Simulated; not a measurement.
# Plane spacings at the Li(110) surface

A slab of four planes of Li, cut to show its Li(110) face. The atoms were relaxed with r²SCAN. Deeper planes are drawn paler.

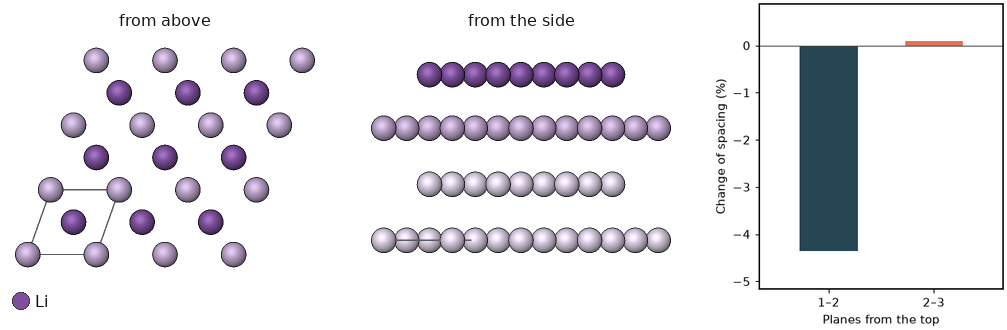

Before relaxing, all planes stood 2.468 Å apart, as in the crystal. The two lowest planes were held in place. The outermost spacing shrinks to 2.360 Å, by 4.4 %, and the one below it grows by 0.1 %. A surface atom has six nearest neighbours, an atom inside the crystal eight. On many metal surfaces this lack draws the outermost plane inward. The slab is thin and keeps the crystal's measured lattice constant in the plane, not the one that r²SCAN would give, so the percentages describe this slab better than a thick crystal.

The run (relaxation of atoms, r2SCAN, Li, 4 atoms, k-mesh 11×11×1, cutoff 500 eV) took 6.2 s on 4 threads of Intel Xeon 6975P-C (Granite Rapids), shared host.
